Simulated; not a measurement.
# Bands of PtSeS along high-symmetry lines

A single layer of PtSeS with a hexagonal cell, 2.6 Å from its lowest to its highest nuclei; a = 3.624 Å in the plane. The bands below were computed with PBE (a plane-wave cutoff of 420 eV and 6 × 6 × 1 k-points). Dots are the computed points. Zero is the top of the valence band.

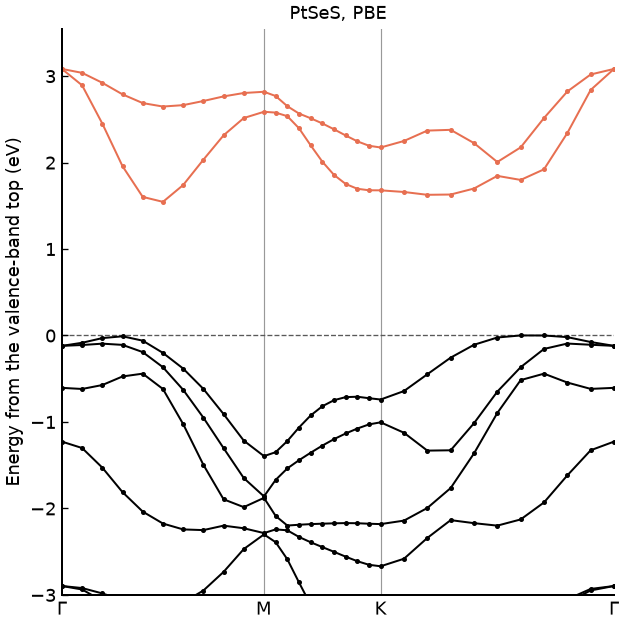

On the lines shown, the highest filled state is between Γ and K (about 40 % of the way from Γ), the lowest empty one between M and Γ (about 50 % of the way from M). The gap between them is 1.54 eV and indirect; the smallest vertical gap is 1.66 eV, between Γ and M (about 40 % of the way from Γ). Another maximum, between Γ and M (about 30 % of the way from Γ), lies only 10 meV lower. Gaps from PBE tend to fall short of measured ones, often by a third or more. Spin–orbit coupling is left out.

Cost of the run (SCF and bands, PBE, PtSeS, 3 atoms, k-mesh 6×6×1, cutoff 420 eV): 2.9 s of wall time on 4 threads of Intel Xeon 6975P-C (Granite Rapids), shared host.
